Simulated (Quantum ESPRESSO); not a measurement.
## Fields calculation, with input and output: BH₃S (part 1 of 2)

System: BH₃S (5 atoms in the cell).
Method: Kohn-Sham DFT of a periodic cell, PBE0, PseudoDojo 0.4.1 SR PBEsol standard (Quantum ESPRESSO 7.5).

The run did not end well.

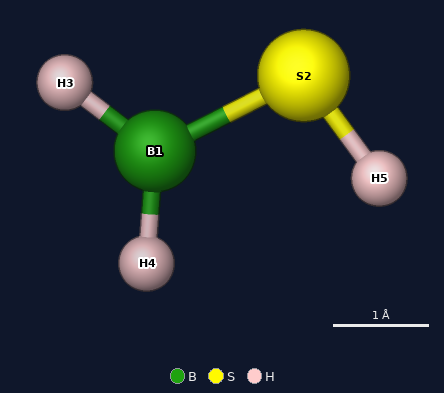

*The structure (ball-and-stick view of the molecule without its box, seen on its broad side; atoms are numbered from 1 in the order of the input).*

Bond lengths as drawn: B–H 1.19 Å, B–S 1.76 Å and H–S 1.34 Å.

The input
```
&CONTROL
  calculation = 'scf'
  prefix = 'pwscf'
  outdir = './tmp'
  pseudo_dir = './pseudo'
  tprnfor = .true.
  disk_io = 'low'
/
&SYSTEM
  ibrav = 0
  celldm(1) = 8
  nat = 5
  ntyp = 3
  ecutwfc = 76
  nbnd = 13
  input_dft = 'pbe0'
  occupations = 'smearing'
  smearing = 'gaussian'
  degauss = 0.00073499
  nspin = 2
  starting_magnetization(1) = 0.1667
  starting_magnetization(2) = 0
  starting_magnetization(3) = 0
  tot_magnetization = 2
  nqx1 = 1
  nqx2 = 1
  nqx3 = 1
  ecutfock = 114
  assume_isolated = 'mt'
/
&ELECTRONS
  conv_thr = 1d-07
  electron_maxstep = 120
  mixing_beta = 0.2
  adaptive_thr = .true.
  startingwfc = 'random'
/
ATOMIC_SPECIES
B     10.8100 B.upf
S     32.0600 S.upf
H      1.0080 H.upf
CELL_PARAMETERS alat
  3.0708049525169   0.0000000000000   0.0000000000000
  0.0000000000000   2.8345891869387   0.0000000000000
  0.0000000000000   0.0000000000000   2.3621576557822
ATOMIC_POSITIONS crystal
B      0.4741769200    0.4708625000    0.5146800000
S      0.5167769200    0.6090208300    0.4904400000
H      0.3841153800    0.4595791700    0.5322900000
H      0.5325769200    0.3944791700    0.5132900000
H      0.6178846200    0.5896458300    0.4745100000
K_POINTS gamma
```

Run on 1 thread of AMD EPYC (Zen 3), 189 GiB of memory available, shared host.

Launch command:
```bash
OMP_NUM_THREADS=1 pw.x -in pw.in > pw.out
```

Output
```
This program is part of the open-source Quantum ESPRESSO suite
     for quantum simulation of materials; please cite
         "P. Giannozzi et al., J. Phys.:Condens. Matter 21 395502 (2009);
         "P. Giannozzi et al., J. Phys.:Condens. Matter 29 465901 (2017);
         "P. Giannozzi et al., J. Chem. Phys. 152 154105 (2020);
          URL
     in publications or presentations arising from this work. More details at

     IMPORTANT: XC functional enforced from input :
     Exchange-correlation= PBE0
                           (   6   4   8   4   0   0   0)
     EXX-fraction              =        0.25
     Any further DFT definition will be discarded
     Please, verify this is what you really want

     gamma-point specific algorithms are used
     Message from routine setup :
     BEWARE: nonlinear core correction is not consistent with hybrid XC

     EXX: q-point mesh:     1    1    1
     EXX: grid of k+q points same as grid of k-points

     G-vector sticks info
     --------------------
     sticks:   dense  smooth     PW     G-vecs:    dense   smooth      PW
     Sum       13469   13469   3375               942125   942125  117807

     Using Slab Decomposition

     bravais-lattice index     =            0
     lattice parameter (alat)  =       8.0000  a.u.
     unit-cell volume          =   10527.4018 (a.u.)^3
     number of atoms/cell      =            5
     number of atomic types    =            3
     number of electrons       =        12.00 (up:   7.00, down:   5.00)
     number of Kohn-Sham states=           13
     kinetic-energy cutoff     =      76.0000  Ry
     charge density cutoff     =     304.0000  Ry
     cutoff for Fock operator  =     114.0000  Ry
     scf convergence threshold =      1.0E-07
     mixing beta               =       0.2000
     number of iterations used =            8  plain     mixing
     Exchange-correlation= PBE0
                           (   6   4   8   4   0   0   0)
     EXX-fraction              =        0.25
     Assuming isolated system, Martyna-Tuckerman method

     celldm(1)=   8.000000  celldm(2)=   0.000000  celldm(3)=   0.000000
     celldm(4)=   0.000000  celldm(5)=   0.000000  celldm(6)=   0.000000

     crystal axes: (cart. coord. in units of alat)
               a(1) = (   3.070805   0.000000   0.000000 )
               a(2) = (   0.000000   2.834589   0.000000 )
               a(3) = (   0.000000   0.000000   2.362158 )

     reciprocal axes: (cart. coord. in units 2 pi/alat)
               b(1) = (  0.325648  0.000000  0.000000 )
               b(2) = (  0.000000  0.352785  0.000000 )
               b(3) = (  0.000000  0.000000  0.423342 )

     PseudoPot. # 1 for B  read from file:
     B.upf
     Pseudo is Norm-conserving + core correction, Zval =  3.0
     Generated using ONCVPSP code by D. R. Hamann
     Using radial grid of 1534 points,  4 beta functions with:
                l(1) =   0
                l(2) =   0
                l(3) =   1
                l(4) =   1

     PseudoPot. # 2 for S  read from file:
     S.upf
     Pseudo is Norm-conserving + core correction, Zval =  6.0
     Generated using ONCVPSP code by D. R. Hamann
     Using radial grid of 1146 points,  6 beta functions with:
                l(1) =   0
                l(2) =   0
                l(3) =   1
                l(4) =   1
                l(5) =   2
                l(6) =   2

     PseudoPot. # 3 for H  read from file:
     H.upf
     Pseudo is Norm-conserving, Zval =  1.0
     Generated using ONCVPSP code by D. R. Hamann
     Using radial grid of 1180 points,  3 beta functions with:
                l(1) =   0
                l(2) =   0
                l(3) =   1

     atomic species   valence    mass     pseudopotential
     B                 3.00    10.81000     B ( 1.00)
     S                 6.00    32.06000     S ( 1.00)
     H                 1.00     1.00800     H ( 1.00)

     Starting magnetic structure
     atomic species   magnetization
     B               0.167
     S               0.000
     H               0.000

     No symmetry found

   Cartesian axes

     site n.     atom                  positions (alat units)
         1        B      tau(   1) = (   1.4561048   1.3347018   1.2157553  )
         2        S      tau(   2) = (   1.5869211   1.7263239   1.1584966  )
         3        H      tau(   3) = (   1.1795434   1.3027181   1.2573529  )
         4        H      tau(   4) = (   1.6354398   1.1181864   1.2124719  )
         5        H      tau(   5) = (   1.8974032   1.6714037   1.1208674  )

     number of k points=     1  Gaussian smearing, width (Ry)=  0.0007
                       cart. coord. in units 2pi/alat
        k(    1) = (   0.0000000   0.0000000   0.0000000), wk =   1.0000000

     Dense  grid:   471063 G-vectors     FFT dimensions: ( 144, 125, 108)

     EXX: ACE will be initialized later
     Generating pointlists ...
     new r_m :   0.1160 (alat units)  0.9278 (a.u.) for type    1
     new r_m :   0.1310 (alat units)  1.0479 (a.u.) for type    2
     new r_m :   0.1160 (alat units)  0.9278 (a.u.) for type    3

     Initial potential from superposition of free atoms

     starting charge      11.9997, renormalised to      12.0000

     negative rho (up, down):  6.963E-05 5.339E-05
     Starting wfcs are random

     Self-consistent Calculation

     iteration #  1     ecut=    76.00 Ry     beta= 0.20
     Davidson diagonalization with overlap
     ethr =  1.00E-02,  avg # of iterations = 17.0

     negative rho (up, down):  1.010E-05 1.742E-05

     total energy              =     -31.19041917 Ry
     estimated scf accuracy    <       0.61838267 Ry

     total magnetization       =     2.00 Bohr mag/cell
     absolute magnetization    =     2.03 Bohr mag/cell

     iteration #  2     ecut=    76.00 Ry     beta= 0.20
     Davidson diagonalization with overlap
     ethr =  5.15E-03,  avg # of iterations =  1.0

     negative rho (up, down):  1.481E-07 9.773E-07

     total energy              =     -31.06286474 Ry
     estimated scf accuracy    <       0.30359592 Ry

     total magnetization       =     2.00 Bohr mag/cell
     absolute magnetization    =     2.04 Bohr mag/cell

     iteration #  3     ecut=    76.00 Ry     beta= 0.20
     Davidson diagonalization with overlap
     ethr =  2.53E-03,  avg # of iterations =  2.5

     negative rho (up, down):  1.906E-07 1.201E-06

     total energy              =     -31.25044145 Ry
     estimated scf accuracy    <       0.55002566 Ry

     total magnetization       =     2.00 Bohr mag/cell
     absolute magnetization    =     2.02 Bohr mag/cell

     iteration #  4     ecut=    76.00 Ry     beta= 0.20
     Davidson diagonalization with overlap
     ethr =  2.53E-03,  avg # of iterations =  1.0

     negative rho (up, down):  7.360E-06 2.969E-07

     total energy              =     -31.32606288 Ry
     estimated scf accuracy    <       0.50854716 Ry

     total magnetization       =     2.00 Bohr mag/cell
     absolute magnetization    =     2.02 Bohr mag/cell

     iteration #  5     ecut=    76.00 Ry     beta= 0.20
     Davidson diagonalization with overlap
     ethr =  2.53E-03,  avg # of iterations =  1.5

     negative rho (up, down):  3.202E-04 1.303E-07

     total energy              =     -31.46252510 Ry
     estimated scf accuracy    <       1.38995934 Ry

     total magnetization       =     2.00 Bohr mag/cell
     absolute magnetization    =     2.01 Bohr mag/cell

     iteration #  6     ecut=    76.00 Ry     beta= 0.20
     Davidson diagonalization with overlap
     ethr =  2.53E-03,  avg # of iterations =  1.0

     negative rho (up, down):  5.883E-05 5.392E-06

     total energy              =     -31.45373914 Ry
     estimated scf accuracy    <       1.74438961 Ry

     total magnetization       =     2.00 Bohr mag/cell
     absolute magnetization    =     2.01 Bohr mag/cell

     iteration #  7     ecut=    76.00 Ry     beta= 0.20
     Davidson diagonalization with overlap
     ethr =  2.53E-03,  avg # of iterations =  1.0

     negative rho (up, down):  4.303E-04 1.573E-04

     total energy              =     -31.03049831 Ry
     estimated scf accuracy    <       1.68838833 Ry

     total magnetization       =     2.00 Bohr mag/cell
     absolute magnetization    =     2.01 Bohr mag/cell

     iteration #  8     ecut=    76.00 Ry     beta= 0.20
     Davidson diagonalization with overlap
     ethr =  2.53E-03,  avg # of iterations =  2.0

     negative rho (up, down):  1.955E-03 1.787E-04

     total energy              =     -31.18577540 Ry
     estimated scf accuracy    <       0.33828142 Ry

     total magnetization       =     2.00 Bohr mag/cell
     absolute magnetization    =     2.01 Bohr mag/cell

     iteration #  9     ecut=    76.00 Ry     beta= 0.20
     Davidson diagonalization with overlap
     ethr =  2.53E-03,  avg # of iterations =  1.0

     negative rho (up, down):  2.863E-04 1.510E-04

     total energy              =     -31.18744096 Ry
     estimated scf accuracy    <       0.38894660 Ry

     total magnetization       =     2.00 Bohr mag/cell
     absolute magnetization    =     2.01 Bohr mag/cell

     iteration # 10     ecut=    76.00 Ry     beta= 0.20
     Davidson diagonalization with overlap
     ethr =  2.53E-03,  avg # of iterations =  1.0

     negative rho (up, down):  8.673E-02 1.044E-03

     total energy              =     -31.02317063 Ry
     estimated scf accuracy    <       0.35392760 Ry

     total magnetization       =     2.00 Bohr mag/cell
     absolute magnetization    =     2.01 Bohr mag/cell

     iteration # 11     ecut=    76.00 Ry     beta= 0.20
     Davidson diagonalization with overlap
     ethr =  2.53E-03,  avg # of iterations =  2.0

     negative rho (up, down):  2.402E-04 2.036E-04

     total energy              =     -31.14753577 Ry
     estimated scf accuracy    <       0.30883595 Ry

     total magnetization       =     2.00 Bohr mag/cell
     absolute magnetization    =     2.12 Bohr mag/cell

     iteration # 12     ecut=    76.00 Ry     beta= 0.20
     Davidson diagonalization with overlap
     ethr =  2.53E-03,  avg # of iterations =  1.0

     negative rho (up, down):  1.481E-04 5.117E-05

     total energy              =     -31.15655458 Ry
     estimated scf accuracy    <       0.08226737 Ry

     total magnetization       =     2.00 Bohr mag/cell
     absolute magnetization    =     2.06 Bohr mag/cell

     iteration # 13     ecut=    76.00 Ry     beta= 0.20
     Davidson diagonalization with overlap
     ethr =  6.86E-04,  avg # of iterations =  1.0

     negative rho (up, down):  6.740E-05 7.232E-06

     total energy              =     -31.14536536 Ry
     estimated scf accuracy    <       0.06237517 Ry

     total magnetization       =     2.00 Bohr mag/cell
     absolute magnetization    =     2.06 Bohr mag/cell

     iteration # 14     ecut=    76.00 Ry     beta= 0.20
     Davidson diagonalization with overlap
     ethr =  5.20E-04,  avg # of iterations =  1.5

     negative rho (up, down):  3.439E-05 3.756E-06

     total energy              =     -31.16996611 Ry
     estimated scf accuracy    <       0.23828147 Ry

     total magnetization       =     2.00 Bohr mag/cell
     absolute magnetization    =     2.03 Bohr mag/cell

     iteration # 15     ecut=    76.00 Ry     beta= 0.20
     Davidson diagonalization with overlap
     ethr =  5.20E-04,  avg # of iterations =  1.0

     negative rho (up, down):  7.706E-05 2.735E-05

     total energy              =     -31.12911502 Ry
     estimated scf accuracy    <       0.25831483 Ry

     total magnetization       =     2.00 Bohr mag/cell
     absolute magnetization    =     2.03 Bohr mag/cell

     iteration # 16     ecut=    76.00 Ry     beta= 0.20
     Davidson diagonalization with overlap
     ethr =  5.20E-04,  avg # of iterations =  1.0

     negative rho (up, down):  5.489E-05 1.129E-05

     total energy              =     -31.15926200 Ry
     estimated scf accuracy    <       0.04626498 Ry

     total magnetization       =     2.00 Bohr mag/cell
     absolute magnetization    =     2.10 Bohr mag/cell

     iteration # 17     ecut=    76.00 Ry     beta= 0.20
     Davidson diagonalization with overlap
     ethr =  3.86E-04,  avg # of iterations =  1.0

     negative rho (up, down):  1.947E-05 3.175E-07

     total energy              =     -31.15161049 Ry
     estimated scf accuracy    <       0.03951149 Ry

     total magnetization       =     2.00 Bohr mag/cell
     absolute magnetization    =     2.10 Bohr mag/cell

     iteration # 18     ecut=    76.00 Ry     beta= 0.20
     Davidson diagonalization with overlap
     ethr =  3.29E-04,  avg # of iterations =  1.0

     negative rho (up, down):  2.616E-05 3.552E-06

     total energy              =     -31.14556234 Ry
     estimated scf accuracy    <       0.22842941 Ry

     total magnetization       =     2.00 Bohr mag/cell
     absolute magnetization    =     2.04 Bohr mag/cell

     iteration # 19     ecut=    76.00 Ry     beta= 0.20
     Davidson diagonalization with overlap
     ethr =  3.29E-04,  avg # of iterations =  1.0

     negative rho (up, down):  1.967E-05 2.525E-06

     total energy              =     -31.15594622 Ry
     estimated scf accuracy    <       0.02515311 Ry

     total magnetization       =     2.00 Bohr mag/cell
     absolute magnetization    =     2.11 Bohr mag/cell

     iteration # 20     ecut=    76.00 Ry     beta= 0.20
     Davidson diagonalization with overlap
     ethr =  2.10E-04,  avg # of iterations =  1.0

     negative rho (up, down):  5.831E-06 4.402E-07

     total energy              =     -31.15381362 Ry
     estimated scf accuracy    <       0.02162862 Ry

     total magnetization       =     2.00 Bohr mag/cell
     absolute magnetization    =     2.11 Bohr mag/cell

     iteration # 21     ecut=    76.00 Ry     beta= 0.20
     Davidson diagonalization with overlap
     ethr =  1.80E-04,  avg # of iterations =  1.0

     negative rho (up, down):  7.977E-06 1.328E-06

     total energy              =     -31.15098519 Ry
     estimated scf accuracy    <       0.24262097 Ry

     total magnetization       =     2.00 Bohr mag/cell
     absolute magnetization    =     2.04 Bohr mag/cell

     iteration # 22     ecut=    76.00 Ry     beta= 0.20
     Davidson diagonalization with overlap
     ethr =  1.80E-04,  avg # of iterations =  1.0

     negative rho (up, down):  3.710E-06 6.562E-07

     total energy              =     -31.15495606 Ry
     estimated scf accuracy    <       0.01569490 Ry

     total magnetization       =     2.00 Bohr mag/cell
     absolute magnetization    =     2.12 Bohr mag/cell

     iteration # 23     ecut=    76.00 Ry     beta= 0.20
     Davidson diagonalization with overlap
     ethr =  1.31E-04,  avg # of iterations =  4.5

     negative rho (up, down):  4.690E-06 7.978E-07

     total energy              =     -31.15499376 Ry
     estimated scf accuracy    <       0.00478568 Ry

     total magnetization       =     2.00 Bohr mag/cell
     absolute magnetization    =     2.04 Bohr mag/cell

     iteration # 24     ecut=    76.00 Ry     beta= 0.20
     Davidson diagonalization with overlap
     ethr =  3.99E-05,  avg # of iterations =  4.5

     negative rho (up, down):  4.759E-06 1.782E-06

     total energy              =     -31.15544880 Ry
     estimated scf accuracy    <       0.01020250 Ry

     total magnetization       =     2.00 Bohr mag/cell
     absolute magnetization    =     2.10 Bohr mag/cell

     iteration # 25     ecut=    76.00 Ry     beta= 0.20
     Davidson diagonalization with overlap
     ethr =  3.99E-05,  avg # of iterations =  1.0

     negative rho (up, down):  4.541E-06 1.708E-06

     total energy              =     -31.15548857 Ry
     estimated scf accuracy    <       0.01268286 Ry

     total magnetization       =     2.00 Bohr mag/cell
     absolute magnetization    =     2.12 Bohr mag/cell

     iteration # 26     ecut=    76.00 Ry     beta= 0.20
     Davidson diagonalization with overlap
     ethr =  3.99E-05,  avg # of iterations =  1.0

     negative rho (up, down):  6.652E-06 1.069E-06

     total energy              =     -31.15504676 Ry
     estimated scf accuracy    <       0.01288744 Ry

     total magnetization       =     2.00 Bohr mag/cell
     absolute magnetization    =     2.12 Bohr mag/cell

     iteration # 27     ecut=    76.00 Ry     beta= 0.20
     Davidson diagonalization with overlap
     ethr =  3.99E-05,  avg # of iterations =  1.0

     negative rho (up, down):  3.391E-06 1.051E-06

     total energy              =     -31.15512389 Ry
     estimated scf accuracy    <       0.00418323 Ry

     total magnetization       =     2.00 Bohr mag/cell
     absolute magnetization    =     2.04 Bohr mag/cell

     iteration # 28     ecut=    76.00 Ry     beta= 0.20
     Davidson diagonalization with overlap
     ethr =  3.49E-05,  avg # of iterations =  1.0

     negative rho (up, down):  2.060E-06 1.420E-06

     total energy              =     -31.15511121 Ry
     estimated scf accuracy    <       0.00574573 Ry

     total magnetization       =     2.00 Bohr mag/cell
     absolute magnetization    =     2.09 Bohr mag/cell

     iteration # 29     ecut=    76.00 Ry     beta= 0.20
     Davidson diagonalization with overlap
     ethr =  3.49E-05,  avg # of iterations =  1.0

     negative rho (up, down):  1.226E-06 7.975E-07

     total energy              =     -31.15605525 Ry
     estimated scf accuracy    <       0.03648849 Ry

     total magnetization       =     2.00 Bohr mag/cell
     absolute magnetization    =     2.03 Bohr mag/cell

     iteration # 30     ecut=    76.00 Ry     beta= 0.20
     Davidson diagonalization with overlap
     ethr =  3.49E-05,  avg # of iterations =  1.0

     negative rho (up, down):  4.310E-06 3.881E-06

     total energy              =     -31.15057544 Ry
     estimated scf accuracy    <       0.23691848 Ry

     total magnetization       =     2.00 Bohr mag/cell
     absolute magnetization    =     2.04 Bohr mag/cell
```

Time and hardware: the Quantum ESPRESSO run behind this (5 atoms in its input) was stopped at its time limit after 11 min of wall time on one thread of AMD EPYC (Zen 3). The machine was shared with other jobs.
